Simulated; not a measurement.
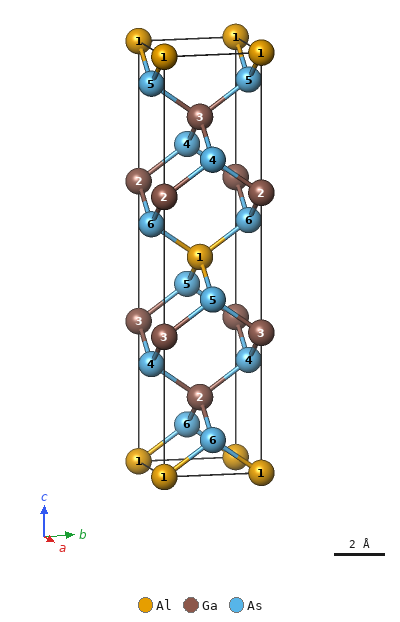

Figure 1. The structure as given in the input (ball-and-stick view of the cell 2 times as large as that of the calculation, set on its symmetry axes, seen slightly off an axis; atoms are numbered from 1 in the order of the input).

# Run report: AlGa2As3, geometry relaxation

- system: AlGa2As3 (I-4m2, 6 atoms in the cell)
- method: DFT PBE, scalar-relativistic, plane waves, PAW, no spin polarisation

The structure was made by a generator, so it may or may not be a known phase. Figures and captions count atoms from 1; the log counts them from 0 in places.

**The input**
```yaml
crystal:
  lattice:
    - [-2.0296949, 2.0296949, 8.6074887]
    - [2.0296949, -2.0296949, 8.6074887]
    - [2.0296949, 2.0296949, -8.6074887]
  atoms:
    - { symbol: Al, position: [0.0, 0.0, 0.0] }
    - { symbol: Ga, position: [0.666559, 0.666559, 0.0] }
    - { symbol: Ga, position: [0.333441, 0.333441, 0.0] }
    - { symbol: As, position: [0.25, 0.75, 0.5] }
    - { symbol: As, position: [0.917248, 0.417248, 0.5] }
    - { symbol: As, position: [0.582752, 0.082752, 0.5] }
basis:
  ecutwfc: 420
kpoints:
  mp_grid: { grid: [10, 10, 10] }
hamiltonian:
  xc: pbe
scf:
  occupations: { method: fixed }
output:
  forces: true
  stress: true
  eigenvalues: true
relax:
  adjacent_minimum: "off"
  f_tol: 0.001
  max_steps: 60
  cell: { stress_tol: 0.01 }
```

Command:
```bash
dft run input.yaml --threads 4 --pin off --max-ram 8192MiB --backend cpu --events-out ev --progress --plain --runs-dir out
```

**Log**
```
basis.fft_grid_basis auto: the FFT boxes are laid along the combinations [[1, 0, 1], [0, 1, 1], [0, 0, 1]] of the cell's own vectors, 4.059, 4.059 and 9.073 Å long. The dense box has 30×30×64 points. Along the cell's own vectors, as sized, it would have 64×64×64, 4.55 times as many. Of the 8 symmetry operations that the crystal satisfies within crystal.symmetry.tolerance (time reversal apart; of a slab, those that keep its plane) the dense box along the cell's own vectors carries 8, and the one as laid loses 6 of those. basis.fft_grid_basis: typed keeps the cell's own vectors: state it where this run's energies or levels are differenced outside the engine with another run's, or held beside a run that keeps those vectors.
Engine: dft, x86_64-unknown-linux-gnu
Pseudopotentials: kind: paw
Pseudopotential: Al, paw, valence charge 3, recommended cutoff 420 eV (normal), Al.paw
Pseudopotential: Ga, paw, valence charge 13, recommended cutoff 420 eV (normal), Ga.paw
Pseudopotential: As, paw, valence charge 15, recommended cutoff 420 eV (normal), As.paw
Functional definition: PBE
  parameter kappa = 0.804
  parameter beta = 0.06672455060314922
  exchange = pbe_x(kappa = kappa, mu = beta*pi^2/3)
  correlation = pbe_c(beta = beta)
Crystal: 6 atoms, lattice volume = 141.840 Å³
Basis set: ecut = 420 eV, 2785 PW (Γ), FFT grids on a1+a3, a2+a3, a3, exchange–correlation on 60×60×128 points (8 copies of the dense FFT grid, shifted against one another)
Bands: 45, of which v1, the nominal top of the filled ones, is band 37 counted from 1 (36 counted from 0)
Symmetry: 8 space group operations
Space group: I-4m2 (ITA 119), of the structure as read, at distance tolerance 5.2e-5 Å
k-points: 102 of 1000 (time reversal used)
Non-local potential: Al, projectors of the file, l = 0: 2, l = 1: 2, l = 2: 1
Non-local potential: Ga, projectors of the file, l = 0: 2, l = 1: 2, l = 2: 3, l = 3: 1
Non-local potential: As, projectors of the file, l = 0: 2, l = 1: 2, l = 2: 3, l = 3: 1
PAW form: soft (Blöchl's): semilocal exchange-correlation on the pseudo side does not see the compensation charge
PAW one-centre angular grid: Al, 110 points (default); XC on 64 Gauss nodes
PAW one-centre angular grid: Ga, 590 points (default); XC on 64 Gauss nodes
PAW one-centre angular grid: As, 590 points (default); XC on 64 Gauss nodes
Initial density: superposition of atomic densities (neutral atoms: chi_scale 0, normalization atom), corrected by the library's trained network
Initial wavefunctions: pseudopotential atomic-orbital guess
Functional: x = pbe(κ = 0.804, μ = 0.2195149727645171), c = pbe(β = 0.06672455060314922)
SCF iter   1: F=—  HF=-22674.325144 eV  |F-HF|=—  |Δ(HF+E_count)|=         —  Δρ=1.82e-3  dr2=8.78e-3  ethr=1.77e-3  ⟨swp⟩=4.9  Hψ=14765  notcnv=0  defer=560
preconditioner: auto → Resta (q_TF=auto, 2.448 Å⁻¹)  ε∞=3.4  [insulator: Δε(μ)=0.632 eV  Ē_g=13.219 eV  n_scr=42 (ndim 8)  ℏωp=20.7 eV  f_vac=0.065  ε∞_Penn≈3.4]
SCF iter   2: F=—  HF=-22674.321405 eV  |F-HF|=—  |Δ(HF+E_count)|=   3.74e-3  Δρ=1.01e-3  dr2=2.35e-3  ethr=1.19e-5  ⟨swp⟩=2.0  Hψ=7854  notcnv=0  defer=612
SCF iter   3: F=—  HF=-22674.321323 eV  |F-HF|=—  |Δ(HF+E_count)|=   8.22e-5  Δρ=5.67e-4  dr2=4.64e-4  ethr=3.18e-6  ⟨swp⟩=2.0  Hψ=6800  notcnv=0  defer=612
SCF iter   4: F=—  HF=-22674.321091 eV  |F-HF|=—  |Δ(HF+E_count)|=   2.32e-4  Δρ=1.97e-4  dr2=7.69e-5  ethr=6.27e-7  ⟨swp⟩=2.0  Hψ=6790  notcnv=0  defer=601
SCF iter   5: F=—  HF=-22674.321144 eV  |F-HF|=—  |Δ(HF+E_count)|=   5.26e-5  Δρ=6.82e-5  dr2=7.52e-6  ethr=1.04e-7  ⟨swp⟩=2.0  Hψ=8125  notcnv=0  defer=270
SCF iter   6: F=—  HF=-22674.321147 eV  |F-HF|=—  |Δ(HF+E_count)|=   3.04e-6  Δρ=2.19e-5  dr2=8.93e-7  ethr=1.02e-8  ⟨swp⟩=2.0  Hψ=8126  notcnv=0  defer=292
SCF iter   7: F=-22674.321147 eV  HF=-22674.321146 eV  |F-HF|=2.16e-7  |Δ(HF+E_count)|=   4.96e-7  Δρ=8.16e-6  dr2=6.84e-8  ethr=1.35e-10  ⟨swp⟩=9.4  Hψ=27873  notcnv=0
SCF 1 converged in 7 iterations: F = -22674.321147 eV  dr2 = 6.84e-8
  greatest PAW one-centre occupation: 0.999 electrons in one spin orbital (limit 2), on the As atom at site 3 (counted from 0), in its partial waves of l = 2
relax step   1: F+E_penalty+E_count = -22674.32114668 eV  Δ(F+E_penalty+E_count) = +0.000e0 eV  max|allowed force component| = 2.283e-3 eV/Å  Δτ_max = 0.0000 Å  P = +0.002 GPa  Ω = 141.840 Å³  (7 SCF iters, dr2 threshold 1.00e-7 eV, accepted)
Crystal: 6 atoms, lattice volume = 141.844 Å³
Initial density: handed on by an earlier stage of this run
Initial wavefunctions: those handed on with the density
iter 1 solved again at ethr=1.70e-9 eV; its pass at ethr=3.10e-3 eV (dr2=1.26e-6 eV) is discarded
SCF iter   1: F=—  HF=-22674.321156 eV  |F-HF|=—  |Δ(HF+E_count)|=         —  Δρ=3.63e-5  dr2=1.22e-6  ethr=1.70e-9  ⟨swp⟩=2.2  Hψ=17078  notcnv=0  defer=238
preconditioner: auto → Resta (q_TF=auto, 2.448 Å⁻¹)  ε∞=3.5  [insulator: Δε(μ)=0.641 eV  Ē_g=13.210 eV  n_scr=42 (ndim 8)  ℏωp=20.7 eV  f_vac=0.055  ε∞_Penn≈3.5]
SCF iter   2: F=—  HF=-22674.321152 eV  |F-HF|=—  |Δ(HF+E_count)|=   4.29e-6  Δρ=2.06e-5  dr2=4.29e-7  ethr=1.64e-9  ⟨swp⟩=1.8  Hψ=4587  notcnv=0  defer=238
SCF iter   3: F=—  HF=-22674.321152 eV  |F-HF|=—  |Δ(HF+E_count)|=   1.78e-7  Δρ=2.90e-6  dr2=2.43e-8  ethr=5.80e-10  ⟨swp⟩=2.0  Hψ=5575  notcnv=0  defer=238
SCF iter   4: F=—  HF=-22674.321152 eV  |F-HF|=—  |Δ(HF+E_count)|=   6.97e-9  Δρ=1.10e-6  dr2=1.62e-9  ethr=3.28e-11  ⟨swp⟩=3.0  Hψ=7616  notcnv=0  defer=238
SCF iter   5: F=-22674.321152 eV  HF=-22674.321152 eV  |F-HF|=1.82e-11  |Δ(HF+E_count)|=   2.15e-9  Δρ=4.11e-7  dr2=2.94e-10  ethr=1.37e-12  ⟨swp⟩=7.4  Hψ=21017  notcnv=0
SCF 2 converged in 5 iterations: F = -22674.321152 eV  dr2 = 2.94e-10
relax step   2: F+E_penalty+E_count = -22674.32115185 eV  Δ(F+E_penalty+E_count) = -5.176e-6 eV  max|allowed force component| = 7.898e-4 eV/Å  Δτ_max = 0.0003 Å  P = +0.000 GPa  Ω = 141.844 Å³  energy of the carried Pulay correction = -8.359e-7 eV  (5 SCF iters, dr2 threshold 1.02e-9 eV, accepted)
Initial wavefunctions: pseudopotential atomic-orbital guess (no wavefunctions were taken with the density)
iter 1 solved again at ethr=1.76e-7 eV; its pass at ethr=3.10e-3 eV (dr2=1.30e-4 eV) is discarded
SCF iter   1: F=—  HF=-22674.321160 eV  |F-HF|=—  |Δ(HF+E_count)|=         —  Δρ=1.84e-6  dr2=6.63e-9  ethr=1.76e-7  ⟨swp⟩=2.5  Hψ=24205  notcnv=0  defer=611
eigensolver tolerance schedule: the retry pair's looser diagonalisation over-reported the residual by 19638.40 of it (diagonalisation noise at an unbounded share of the residual, at the tolerance the schedule requests for it); recorded, not acted on — ethr = c·dr2/N_el stays at c = 1.0e-1
preconditioner: auto → Resta (q_TF=auto, 2.448 Å⁻¹)  ε∞=3.5  [insulator: Δε(μ)=0.641 eV  Ē_g=13.212 eV  n_scr=42 (ndim 8)  ℏωp=20.7 eV  f_vac=0.054  ε∞_Penn≈3.5]
SCF iter   2: F=—  HF=-22674.321156 eV  |F-HF|=—  |Δ(HF+E_count)|=   4.20e-6  Δρ=1.27e-6  dr2=3.33e-9  ethr=8.96e-12  ⟨swp⟩=3.0  Hψ=10349  notcnv=0  defer=528
SCF iter   3: F=—  HF=-22674.321156 eV  |F-HF|=—  |Δ(HF+E_count)|=  8.66e-10  Δρ=7.21e-7  dr2=1.11e-9  ethr=4.50e-12  ⟨swp⟩=2.0  Hψ=5839  notcnv=0  defer=528
SCF iter   4: F=—  HF=-22674.321156 eV  |F-HF|=—  |Δ(HF+E_count)|=  7.28e-11  Δρ=3.72e-7  dr2=1.81e-10  ethr=1.50e-12  ⟨swp⟩=2.0  Hψ=5114  notcnv=0  defer=528
SCF iter   5: F=—  HF=-22674.321156 eV  |F-HF|=—  |Δ(HF+E_count)|=  3.64e-12  Δρ=7.53e-8  dr2=1.11e-11  ethr=1.00e-12  ⟨swp⟩=2.0  Hψ=5449  notcnv=0  defer=528
SCF iter   6: F=—  HF=-22674.321156 eV  |F-HF|=—  |Δ(HF+E_count)|=  1.46e-11  Δρ=5.64e-8  dr2=7.56e-12  ethr=1.00e-12  ⟨swp⟩=11.5  Hψ=26347  notcnv=0
SCF iter   7: F=—  HF=-22674.321156 eV  |F-HF|=—  |Δ(HF+E_count)|=  7.28e-12  Δρ=2.96e-8  dr2=2.53e-12  ethr=1.00e-12  ⟨swp⟩=1.0  Hψ=4352  notcnv=0
SCF iter   8: F=-22674.321156 eV  HF=-22674.321156 eV  |F-HF|=7.28e-12  |Δ(HF+E_count)|=  3.64e-12  Δρ=2.33e-8  dr2=1.21e-12  ethr=1.00e-12  ⟨swp⟩=4.0  Hψ=15419  notcnv=0
SCF 3 converged in 8 iterations: F = -22674.321156 eV  dr2 = 1.21e-12
relax step   3: F+E_penalty+E_count = -22674.32115582 eV  Δ(F+E_penalty+E_count) = -3.970e-6 eV  max|allowed force component| = 7.887e-4 eV/Å  Δτ_max = 0.0000 Å  P = +0.000 GPa  Ω = 141.844 Å³  stress off target by 5.25e-3 GPa  SCF on the basis re-selected at this cell (its energy is not comparable with the rows above)  (8 SCF iters)
```

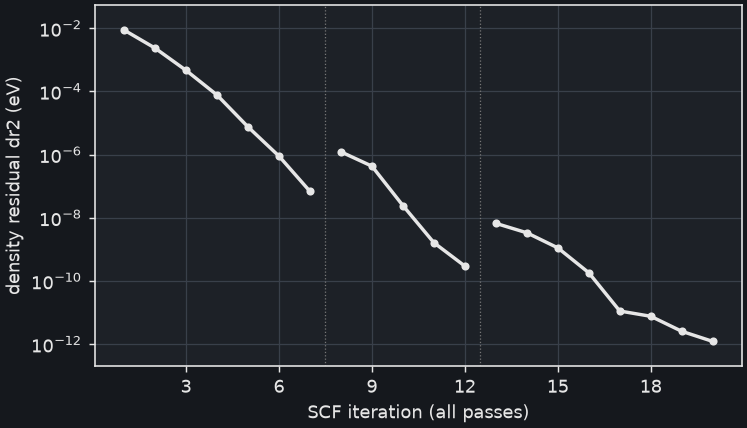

Figure 2. Convergence of the self-consistent field: density residual dr2 against the SCF iteration. The dotted lines part the SCF passes of the relaxation: geometry steps, rejected trials and re-solves on a re-selected basis. The passes take 7, 5 and 8 iterations.

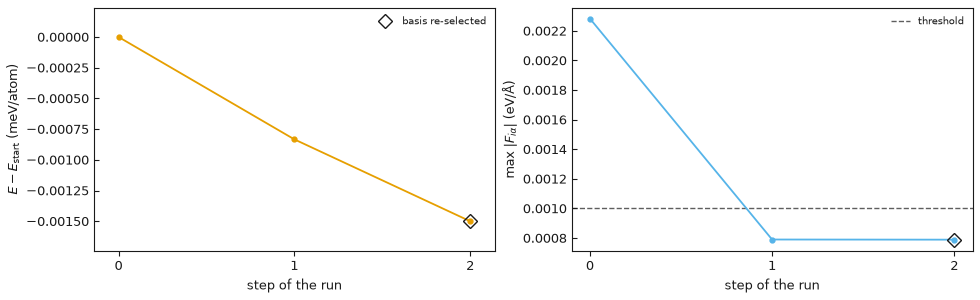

Figure 3. Progress of the relaxation, step by step (the first geometry is step 0 here and step 1 in the log). After 1 geometry step the energy has fallen by next to nothing (0.0 meV per atom). The largest force component goes from 0.0023 to 0.00079 eV/Å. Pressure: 0.00 GPa at the start and 0.00 GPa at the end. No atom moves by more than 0.005 Å relative to the cell. The space group stays I-4m2 (No. 119). A last SCF at the same geometry on a re-selected plane-wave basis shifts the energy by next to nothing (0.0 meV per atom).

```
basis re-selected at this cell: Δ(F+E_penalty+E_count) = -3.970e-6 eV, ΔP = -0.000 GPa vs the last step (what re-selecting the basis moved, of the pressure what is left beyond the Pulay correction that the steps carried, after the strain that the cell walked since its last selection, with what the two solves' SCF thresholds leave and, on support functions, any second-order correction that the steps lacked; it is no measure of the basis error at this ecutwfc). This SCF's stress stands 5.25e-3 GPa from its target on what of the cell is left free (relax.cell.stress_tol is 1.00e-2 GPa) and its largest allowed force component is 7.89e-4 eV/Å (relax.f_tol is 1.00e-3 eV/Å): within both
SCF converged after 8 iterations
Free energy (F): -22674.321156 eV
Harris-Foulkes:  -22674.321156 eV  (|F-HF|=7.28e-12)
Internal energy: -22674.321156 eV  (E = F + TS)
E sigma→0 (E₀):  -22674.321156 eV
Fermi energy:    7.021527 eV
--- Per-component energies (eV) ---
  E_band       = -935.380494
  E_kinetic    = 562.096230
  E_local      = -10635.337313  (includes V_loc(G=0)·N_el)
  E_nonlocal   = -1151.365475
  E_hartree    = 5401.394245
  E_xc         = -414.221380
  E_vxc        = -380.988108  (∫ρ·V_xc dr)
  E_paw        = -9952.122939  (= ΣΔE_a)
  E_vpaw       = -132.574095  (= ΣTr[D̂ρ^β])
  E_aug_tail   = -0.000213  (compensation charges beyond the density's cutoff)
  E_ewald      = -6484.764310
  E_smearing   = -0.000000  (= −TS)
  E_closure    = -0.000000  (closes the sum)
  Σ components = -22674.321156   (vs F -22674.321156, Δ=0.00e0)
--- Forces (eV/Å), atoms counted from 1 ---
  atom   1  Al    -0.00000000     0.00000000    -0.00000000
  atom   2  Ga    -0.00000000     0.00000000    -0.00038787
  atom   3  Ga    -0.00000000     0.00000000     0.00038787
  atom   4  As     0.00000000    -0.00000000     0.00000000
  atom   5  As     0.00000000     0.00000000     0.00078868
  atom   6  As     0.00000000     0.00000000    -0.00078868
  max |Σ_I F_I| component: 1.76e-17 eV/Å
--- Stress (GPa, compression-positive) ---
       -0.002106       0.000000      -0.000000
        0.000000      -0.002106       0.000000
       -0.000000       0.000000       0.005246
  P = ⅓ Tr σ = 0.0003 GPa (0.003 kbar)
--- Band table (eV; the first three rows and the last of 102) ---
  k-point 0: bands = ["-27.9265", "-27.9250", "-27.9250", "-27.9177", "-27.9177", "-27.7883", "-27.7883", "-27.7876", "-27.7874", "-27.7666", "-27.7662", "-27.7631", "-27.7631", "-27.7566", "-27.7566", "-7.6316", "-7.5822", "-7.5478", "-7.5478", "-7.5269", "-7.5269", "-7.5055", "-7.4955", "-7.4875", "-7.4822", "-5.1373", "-3.8255", "-3.6781", "1.8336", "2.3859", "5.0116", "5.0116", "5.0996", "5.0996", "7.0012", "7.0215", "7.0215", "7.6629", "8.6572", "8.9968", "9.7504", "9.8080", "10.9135", "10.9143", "10.9143"]
  k-point 1: bands = ["-27.9264", "-27.9250", "-27.9250", "-27.9178", "-27.9176", "-27.7884", "-27.7883", "-27.7874", "-27.7873", "-27.7667", "-27.7663", "-27.7632", "-27.7630", "-27.7565", "-27.7565", "-7.6291", "-7.5799", "-7.5551", "-7.5464", "-7.5300", "-7.5287", "-7.5029", "-7.4945", "-7.4884", "-7.4838", "-4.9978", "-3.7449", "-3.6017", "1.6809", "2.2229", "4.5898", "4.6617", "5.0504", "5.1535", "5.6560", "6.6254", "6.6368", "9.0024", "9.3752", "9.7502", "10.2238", "10.3335", "10.5034", "11.4818", "11.4947"]
  k-point 2: bands = ["-27.9259", "-27.9251", "-27.9251", "-27.9179", "-27.9174", "-27.7886", "-27.7882", "-27.7871", "-27.7870", "-27.7667", "-27.7665", "-27.7634", "-27.7629", "-27.7562", "-27.7562", "-7.6262", "-7.5761", "-7.5706", "-7.5412", "-7.5343", "-7.5306", "-7.4978", "-7.4941", "-7.4898", "-7.4877", "-4.5959", "-3.5308", "-3.4037", "1.3316", "1.8536", "3.8964", "3.8993", "4.0931", "5.2667", "5.3320", "5.8952", "5.9008", "9.4980", "10.2529", "10.4079", "11.1057", "11.2327", "11.4348", "12.0255", "12.1006"]
  k-point 101: bands = ["-27.9265", "-27.9250", "-27.9250", "-27.9177", "-27.9177", "-27.7883", "-27.7883", "-27.7876", "-27.7874", "-27.7666", "-27.7662", "-27.7631", "-27.7631", "-27.7566", "-27.7566", "-7.6302", "-7.5844", "-7.5479", "-7.5479", "-7.5267", "-7.5267", "-7.5059", "-7.4949", "-7.4875", "-7.4822", "-4.8464", "-4.6549", "-2.9821", "0.8415", "4.2706", "4.6465", "4.6465", "4.8302", "6.0594", "6.0594", "6.2329", "6.2329", "8.5385", "8.8516", "9.4897", "9.9699", "10.2213", "10.2678", "12.1746", "12.1746"]
--- Relaxed structure (2 steps of the walk, 2 accepted, 1 SCFs on fresh bases) ---
  F+E_penalty+E_count = -22674.32115582 eV   max|allowed force component| = 7.887e-4 eV/Å   (the final SCF, on the basis selected at the relaxed cell)
  cell:  # Å, volume = 141.8441 Å³
    - [-2.0301925175598994, 2.0301925175598994, 8.603530615326566]
    - [2.0301925175598994, -2.0301925175598994, 8.603530615326566]
    - [2.0301925175598994, 2.0301925175598994, -8.603530615326566]
  atoms:
    - { symbol: Al, position: [-1.0496694702655693e-21, -1.0496694702655388e-21, 2.985316436986967e-35] }
    - { symbol: Ga, position: [0.6665702414708423, 0.6665702414708423, 8.647928064105872e-35] }
    - { symbol: Ga, position: [0.3334297585291577, 0.3334297585291577, 5.225768242911642e-35] }
    - { symbol: As, position: [0.25, 0.75, 0.5] }
    - { symbol: As, position: [0.917229688699361, 0.417229688699361, 0.5] }
    - { symbol: As, position: [0.5827703113006389, 0.08277031130063893, 0.5] }
```

**Trajectory as extended XYZ (Å, eV, eV/Å), 3 frames, from step=1 to step=3**
```
6
Lattice="-2.0297 2.0297 8.6075 2.0297 -2.0297 8.6075 2.0297 2.0297 -8.6075" Properties=species:S:1:pos:R:3:forces:R:3 step=1 energy=-22674.32115 pressure_GPa=0.00
Al    0.0000    0.0000    0.0000    0.0000   0.0000   0.0000
Ga    0.0000    0.0000   11.4748    0.0000   0.0000   0.0004
Ga    0.0000    0.0000    5.7402    0.0000   0.0000  -0.0004
As    2.0297    0.0000    4.3037    0.0000   0.0000   0.0000
As    0.0000    2.0297    7.1829    0.0000   0.0000  -0.0023
As    0.0000    2.0297    1.4246    0.0000   0.0000   0.0023
6
Lattice="-2.0302 2.0302 8.6035 2.0302 -2.0302 8.6035 2.0302 2.0302 -8.6035" Properties=species:S:1:pos:R:3:forces:R:3 step=2 energy=-22674.32115 pressure_GPa=0.00
Al    0.0000    0.0000    0.0000    0.0000   0.0000   0.0000
Ga    0.0000    0.0000   11.4697    0.0000   0.0000  -0.0004
Ga    0.0000    0.0000    5.7373    0.0000   0.0000   0.0004
As    2.0302    0.0000    4.3018    0.0000   0.0000   0.0000
As    0.0000    2.0302    7.1793    0.0000   0.0000   0.0008
As    0.0000    2.0302    1.4242    0.0000   0.0000  -0.0008
6
Lattice="-2.0302 2.0302 8.6035 2.0302 -2.0302 8.6035 2.0302 2.0302 -8.6035" Properties=species:S:1:pos:R:3:forces:R:3 step=3 energy=-22674.32116 pressure_GPa=0.00
Al    0.0000    0.0000    0.0000    0.0000   0.0000   0.0000
Ga    0.0000    0.0000   11.4697    0.0000   0.0000  -0.0004
Ga    0.0000    0.0000    5.7373    0.0000   0.0000   0.0004
As    2.0302    0.0000    4.3018    0.0000   0.0000   0.0000
As    0.0000    2.0302    7.1793    0.0000   0.0000   0.0008
As    0.0000    2.0302    1.4242    0.0000   0.0000  -0.0008
```

**Results in brief**

```json
{"quantity": "outcome", "value": "converged"}
{"quantity": "space group (tolerance 0.01 Å)", "value": "I-4m2 (119)"}
{"quantity": "electrons treated", "value": "74"}
{"quantity": "free energy", "value": "−22674.3212 eV"}
{"quantity": "Fermi energy", "value": "7.022 eV"}
{"quantity": "gap on the k-point mesh", "value": "0.64 eV"}
{"quantity": "pressure", "value": "0.00 GPa"}
{"quantity": "final volume", "value": "141.84 Å³"}
{"quantity": "largest force (length of the vector) at the end", "value": "0.001 eV/Å"}
{"quantity": "final cell", "value": "a = 9.070 Å, b = 9.070 Å, c = 9.070 Å, α = 154.13°, β = 154.13°, γ = 36.91°"}
{"quantity": "hardware", "value": "4 threads of Intel Xeon (Granite Rapids), 128 GiB of memory available, shared host"}
{"quantity": "wall time", "value": "24 s (CPU time 92 s)"}
{"quantity": "peak memory", "value": "0.82 GiB"}
```
